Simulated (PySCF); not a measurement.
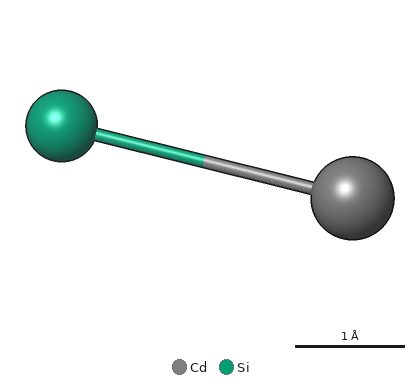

A diatomic species, drawn at its MP2/3-21G (ROHF) bond length. The species is neutral and a spin triplet. Singly occupied orbitals: π↑↑. Program: PySCF 2.14.0; non-relativistic.

Give the equilibrium distance, the harmonic wavenumber and the dissociation energy to ground-configuration atoms with B3LYP/3-21G (UKS); BLYP/3-21G (UKS); CCSD(T)/3-21G (ROHF); CCSD/3-21G (ROHF); HF/3-21G (ROHF); MP2/3-21G (ROHF); SCS-MP2/3-21G (ROHF); r2SCAN/3-21G (UKS); r2SCANh/3-21G (UKS).

The species is CdSi.

```
               level  r_e (Å)  ω_e (cm⁻¹)  D_e (eV)
   B3LYP/3-21G (UKS)    2.719         189      0.72
    BLYP/3-21G (UKS)    2.713         193      0.78
CCSD(T)/3-21G (ROHF)    2.770         181      0.52
   CCSD/3-21G (ROHF)    2.791         173      0.47
     HF/3-21G (ROHF)    3.088          99      0.18
    MP2/3-21G (ROHF)    2.785         163      0.46
SCS-MP2/3-21G (ROHF)    2.826         150      0.39
  r2SCAN/3-21G (UKS)    2.642         226      1.08
 r2SCANh/3-21G (UKS)    2.649         223      1.03
```
